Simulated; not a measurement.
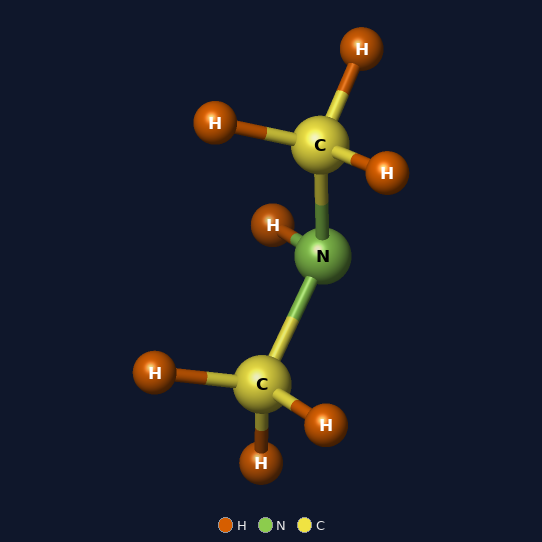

Every bond is drawn as one stick, whatever its order.

The geometry was computed by an optimisation with PBE0-D4/def2-TZVP.

Question: Count the atoms of each element.

Answer: C₂H₇N, 10 atoms: 2 carbon, 7 hydrogen and 1 nitrogen.

Question: What is the point group of this geometry?

Answer: Cs.

The PBE0-D4/def2-TZVP relaxation behind this (10 atoms in its input) took 3.5 s of wall time on 8 threads of Arm Neoverse V2. The host was shared, and the program was a development build.
